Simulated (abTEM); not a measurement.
# Ca₃SnO seen along [001] in a scanning transmission electron microscope

Ca₃SnO (space group Pm3̄m, No. 221), a = 4.852 Å. Multislice simulation (abTEM) with 100 keV electrons focused to a probe of 21 mrad half-angle, through 19 Å of crystal along [001], averaged over 2 snapshots of vibrating atoms. The potential is that of free atoms plus the change by bonding from a density by PBE in GPAW (a 550 eV cutoff and 5 × 5 × 5 k-points). The annular bright-field detector collects from 10 to 21 mrad. Symbols in the lower left quarter mark the atom columns.

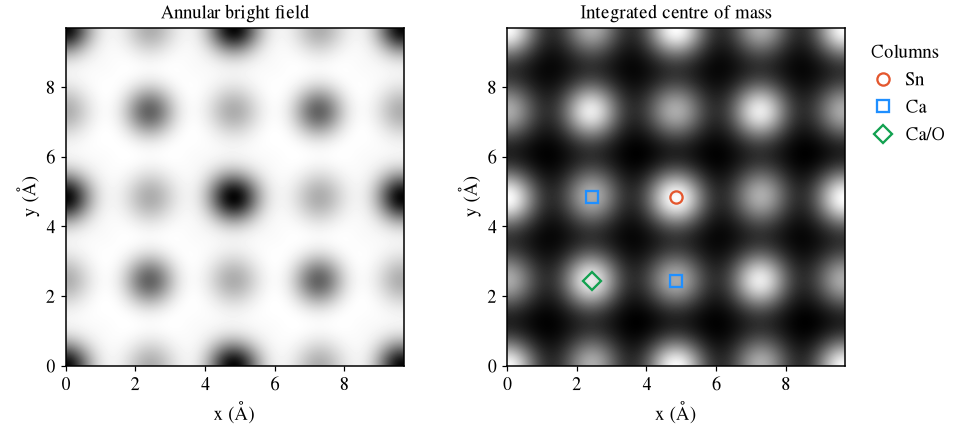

In the annular bright field atoms are dark: the Sn column lies about 33 % under the open gap, Ca/O about 20 % and Ca about 10 %. The integrated centre-of-mass signal is built from the deflection of the beam and is bright on the atoms; here the Sn column is the brightest and Ca the faintest of the columns. In the length of one repeat the Ca/O column holds two atoms and the Sn column one.

The run (abTEM, STEM image, Ca3SnO) took 6.9 s on 1 thread of Intel Xeon at 2.60GHz (Ice Lake), shared host.
